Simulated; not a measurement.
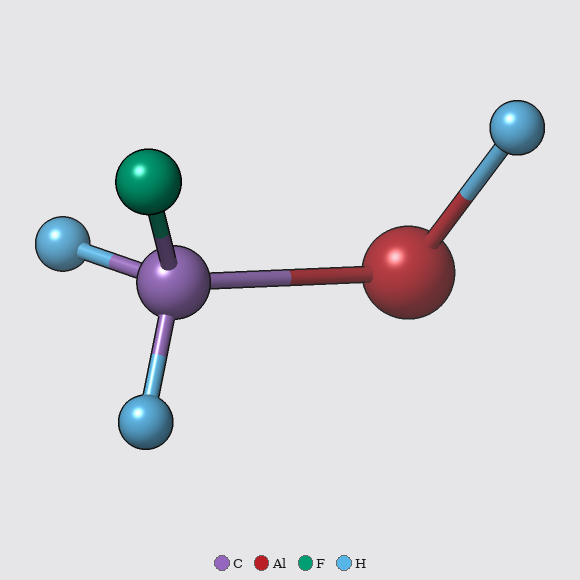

The species has charge −1 and is a spin singlet. Computed geometry: PBE0-D4/def2-TZVPD optimisation. No frequency run is at hand to confirm it as a minimum. Properties computed with RHF-CCSD(T), frozen core/def2-TZVPPD.

> Give the T1 diagnostic at this level.

0.015.

Time and hardware: the CCSD(T)/def2-TZVPPD run behind this (6 atoms in its input) took 20 s of wall time on 2 threads of Arm Neoverse V2. The host was shared, so the time is rough. The program was a development build.
